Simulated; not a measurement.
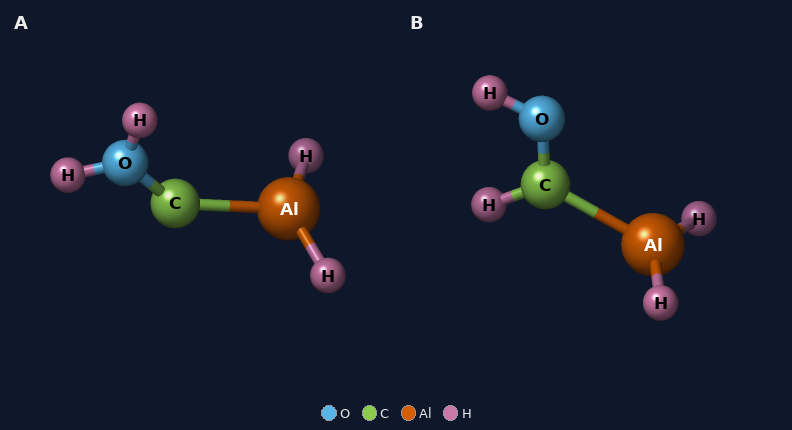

2 stationary structures of one formula. State: charge +1, singlet. Geometries: PBE0-D4/def2-TZVP. Electronic energies: PBE-D4/def2-TZVPP, without zero-point energy. No frequency run is at hand to confirm each as a minimum. Each is one conformer, not always the lowest.

**Which is lowest in energy, and by how much?**

B is lowest (Cs); A lies 3.657 eV above it (Cs).

Give E(B) − E(A) in eV at these levels too: PBE0-D4/def2-TZVPP; PBE-D4/def2-TZVPP; B3LYP-D4/def2-TZVPP; PBE0-D4/def2-TZVP; r2SCAN-D4/def2-TZVPP; ωB97M-V/def2-TZVPP; RHF-CCSD(T) (frozen core)/def2-TZVPP.

```
                               level  E(B) − E(A) (eV)
                  PBE0-D4/def2-TZVPP            −3.712
                   PBE-D4/def2-TZVPP            −3.657
                 B3LYP-D4/def2-TZVPP            −3.681
                   PBE0-D4/def2-TZVP            −3.731
                r2SCAN-D4/def2-TZVPP            −3.707
                  ωB97M-V/def2-TZVPP            −3.653
RHF-CCSD(T) (frozen core)/def2-TZVPP            −3.767
```

Cost: 14 timed runs behind this (inputs of 7 atoms) took 1.1 to 18 s of wall time each (median 2 s), on 2 threads of AMD EPYC 7B13. Of these: PBE-D4/def2-TZVPP (2 runs), 1.1 s each; PBE0-D4/def2-TZVP (2 runs), 10 to 18 s each. The times give a sense of scale, and aren't a controlled comparison. The hosts were shared with other jobs. The program was a development build.
